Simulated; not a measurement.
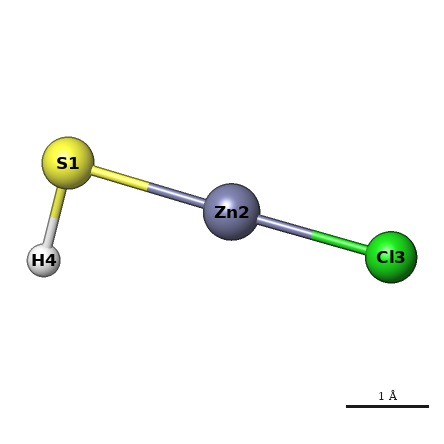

The picture comes from a calculation with the program.

Orthographic view with a scale bar. The species has charge +1 and is a spin doublet. Geometry: the geometry of the neutral molecule.

Give an XYZ file in the frame of the picture: x to the right, y up, z towards the viewer, origin at the mean of the atomic positions.

```xyz
4
ClHSZn
S   -1.42   0.74  -0.21
Zn   0.59   0.14   0.25
Cl   2.56  -0.42   0.70
H   -1.73  -0.46  -0.74
```

Timing: a run of the PBE-D4/def2-TZVPP calculation behind this (4 atoms in its input) took 4.1 s on 4 threads of Arm Neoverse V2. The host was shared with other jobs. The program was a development build.
